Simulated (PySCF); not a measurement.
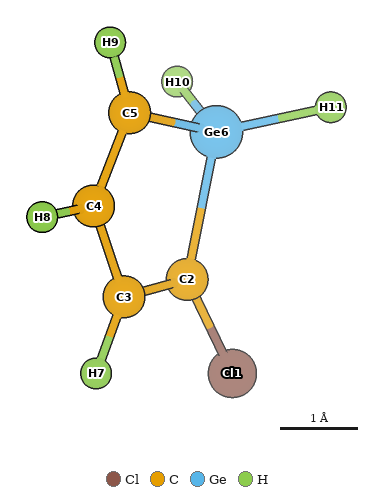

Fig. 1: The structure as given in the input (ball-and-stick view, seen at a tilt; atoms are numbered from 1 in the order of the input). Sticks mark near contacts. Bond lengths as drawn: C–C 1.35 to 1.48 Å, C–Cl 1.72 Å, C–Ge 1.94 to 1.96 Å, C–H 1.09 to 1.10 Å and Ge–H 1.54 Å.

**What a change does: excited-state calculation on C4H5ClGe**

System: C4H5ClGe, SMILES Cl[C]1=CC=[CH][GeH2]1.
Method of run A: TDDFT PBE/def2-SVPD, vertical, gas phase, core orbitals frozen in the response (PySCF 2.14.0).

The geometry comes from this level: PBE0-D3(BJ)/def2-SVP. Text and figures count atoms from 1; the logs count them from 0 in places.

**Input file, run A**
```
{"job": {"kind": "uv", "xc": "PBE", "basis": "def2-SVPD", "ip": true}, "charge": 0, "multiplicity": 1}
Cl    -5.073064    -3.768312    -2.083103
C     -3.565781    -3.079061    -1.632218
C     -2.455794    -3.792378    -1.357161
C     -1.254805    -3.019147    -0.988663
C     -1.330151    -1.672430    -0.948907
Ge    -3.143297    -1.176899    -1.429375
H     -2.425960    -4.885266    -1.399085
H     -0.333118    -3.564650    -0.756458
H     -0.481405    -1.039961    -0.683778
H     -3.957259    -0.501337    -0.315552
H     -3.288795    -0.392236    -2.741849
```

The first line tells a small driver script what to run in PySCF; the rest is the geometry in Å.

Launched with:
```bash
OMP_NUM_THREADS=1 python <driver script> task.json out
```

Hardware: 1 CPU thread, shared host.

**Output (run A)**
```
coarse grid: 46816 points
cycle   1  E = -2691.2954415751  dE =  3.270e-02  |g| = 6.802e-01  |ddm| = 6.730e+00
cycle   2  E = -2691.1041514573  dE =  1.913e-01  |g| = 1.094e+00  |ddm| = 2.672e+00
cycle   3  E = -2691.3450381907  dE = -2.409e-01  |g| = 3.082e-01  |ddm| = 2.151e+00
cycle   4  E = -2691.3750009391  dE = -2.996e-02  |g| = 6.716e-02  |ddm| = 6.231e-01
cycle   5  E = -2691.3757622380  dE = -7.613e-04  |g| = 4.386e-02  |ddm| = 2.342e-01
cycle   6  E = -2691.3762743327  dE = -5.121e-04  |g| = 1.130e-02  |ddm| = 8.750e-02
cycle   7  E = -2691.3763034102  dE = -2.908e-05  |g| = 5.288e-03  |ddm| = 2.227e-02
cycle   8  E = -2691.3763108245  dE = -7.414e-06  |g| = 1.121e-03  |ddm| = 1.096e-02
final grid: 96480 points
cycle   9  E = -2691.3762949377  dE =  1.507e-06  |g| = 2.605e-03  |ddm| = 1.381e-02
cycle  10  E = -2691.3762828399  dE =  1.210e-05  |g| = 7.016e-03  |ddm| = 1.631e-02
cycle  11  E = -2691.3762967664  dE = -1.393e-05  |g| = 7.430e-04  |ddm| = 1.123e-02
cycle  12  E = -2691.3762969108  dE = -1.444e-07  |g| = 1.817e-04  |ddm| = 1.582e-03
cycle  13  E = -2691.3762969195  dE = -8.748e-09  |g| = 5.129e-05  |ddm| = 4.357e-04
cycle  14  E = -2691.3762969203  dE = -7.249e-10  |g| = 9.206e-06  |ddm| = 1.136e-04
converged SCF energy = -2691.3762969203

Static polarisability (au): isotropic 92.692, principal 63.472 100.278 114.326

Singlet excitations
state   eV       nm        f      main configurations
  1   3.9213    316.2   0.10120   H->L 0.96
  2   4.4218    280.4   0.00011   H-1->L 1.00
  3   5.3667    231.0   0.00142   H->L+1 0.84, H->L+2 0.12
  4   5.4777    226.3   0.00074   H->L+3 0.93
  5   5.4979    225.5   0.00166   H-3->L 0.47, H->L+2 0.35, H->L+1 0.13
  6   5.5456    223.6   0.02422   H-2->L 0.67, H->L+4 0.25
  7   5.5479    223.5   0.00410   H->L+2 0.50, H-3->L 0.39
  8   6.2015    199.9   0.02975   H-4->L 0.95
  9   6.3007    196.8   0.00000   H-5->L 0.98
 10   6.3924    194.0   0.00002   H->L+5 1.00

Triplet excitations (Tamm-Dancoff, eV): 2.5342 4.1873 4.6219 5.0813
Vertical ionisation energy (delta-SCF) = 8.4313 eV
Vertical electron affinity (delta-SCF) = 0.0543 eV
```

Run B used a changed input.

**The two runs side by side**

| quantity | run A | run B |
| --- | --- | --- |
| outcome | converged | converged |
| total energy (hartree) | −2691.376297 | −2691.957306 |
| HOMO (eV) | −5.69 | −7.54 |
| LUMO (eV) | −2.59 | −0.72 |
| dipole moment (D) | 1.50 | 1.77 |
| lowest excitation (eV) | 3.92 | 4.32 |
| SCF iterations | 14 | 12 |
| strongest computed line (eV) | 3.92 | 4.32 |
| basis functions | 185 | 185 |
| wall time (shared host) | 79 s | 50 s |

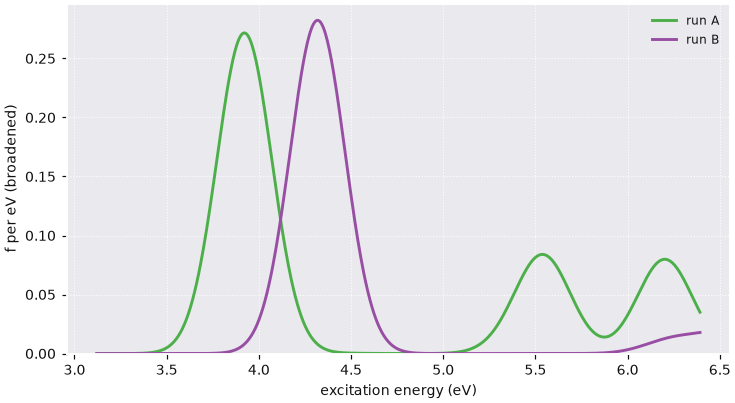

Fig. 2: Absorption of the two runs from their computed states, each broadened by a Gaussian of 0.35 eV full width; the range ends where the shorter list of states ends.

Which change of the input explains these differences?

The change (lines with − go, lines with + come):
```diff
-"xc": "PBE"
+"xc": "BHandHLYP"
```

The total energies belong to different methods, so their difference says nothing on which is more stable or more accurate. The HOMO goes from −5.69 to −7.54 eV. The LUMO goes from −2.59 to −0.72 eV. The dipole moment goes from 1.50 to 1.77 D. The lowest excitation goes from 3.92 to 4.32 eV. The strongest computed line goes from 3.92 to 4.32 eV (the strongest in each run, whichever transition that is). The functional changes from PBE to BHandHLYP. Exact exchange removes part of the self-interaction error of semilocal functionals, which pushes filled and empty levels apart. The SCF takes 12 iterations against 14.

**Output (run B)**
```
coarse grid: 46816 points
cycle   1  E = -2691.9185386813  dE =  2.901e-01  |g| = 4.028e-01  |ddm| = 5.845e+00
cycle   2  E = -2691.9308358559  dE = -1.230e-02  |g| = 3.775e-01  |ddm| = 1.501e+00
cycle   3  E = -2691.9558609245  dE = -2.503e-02  |g| = 6.767e-02  |ddm| = 8.596e-01
cycle   4  E = -2691.9568914157  dE = -1.030e-03  |g| = 4.303e-02  |ddm| = 2.186e-01
cycle   5  E = -2691.9573143176  dE = -4.229e-04  |g| = 4.576e-03  |ddm| = 1.052e-01
cycle   6  E = -2691.9573206713  dE = -6.354e-06  |g| = 1.585e-03  |ddm| = 1.690e-02
final grid: 96480 points
cycle   7  E = -2691.9573054323  dE = -2.955e-07  |g| = 1.706e-03  |ddm| = 8.263e-03
cycle   8  E = -2691.9573048867  dE =  5.457e-07  |g| = 2.340e-03  |ddm| = 8.149e-03
cycle   9  E = -2691.9573062489  dE = -1.362e-06  |g| = 1.275e-04  |ddm| = 4.940e-03
cycle  10  E = -2691.9573062576  dE = -8.702e-09  |g| = 8.519e-05  |ddm| = 4.434e-04
cycle  11  E = -2691.9573062614  dE = -3.803e-09  |g| = 2.655e-05  |ddm| = 3.524e-04
cycle  12  E = -2691.9573062617  dE = -2.592e-10  |g| = 7.272e-06  |ddm| = 6.562e-05
converged SCF energy = -2691.9573062617

Static polarisability (au): isotropic 87.193, principal 61.043 94.864 105.673

Singlet excitations
state   eV       nm        f      main configurations
  1   4.3185    287.1   0.10518   H->L 0.97
  2   5.5289    224.2   0.00002   H-1->L 0.91
  3   6.2259    199.1   0.00356   H->L+2 0.45, H->L+1 0.35, H->L+3 0.12
  4   6.2652    197.9   0.00026   H->L+3 0.44, H->L+2 0.40, H->L+1 0.09
  5   6.4204    193.1   0.00243   H->L+1 0.50, H->L+3 0.25
  6   6.5806    188.4   0.00443   H-3->L 0.88
  7   6.9020    179.6   0.07069   H-2->L 0.78, H->L+7 0.19
  8   7.2308    171.5   0.00223   H->L+5 0.82
  9   7.3931    167.7   0.00774   H->L+4 0.57, H->L+6 0.26
 10   7.5443    164.3   0.00418   H->L+6 0.52, H->L+4 0.31

Triplet excitations (Tamm-Dancoff, eV): 2.4806 4.5576 5.1662 5.9525
Vertical ionisation energy (delta-SCF) = 8.4105 eV
```

For both runs: Spin–orbit coupling is left out, which matters for the heavy atoms.

Hardware used for the timed runs behind this: one thread of Arm Neoverse V2. The machines were shared with other jobs.
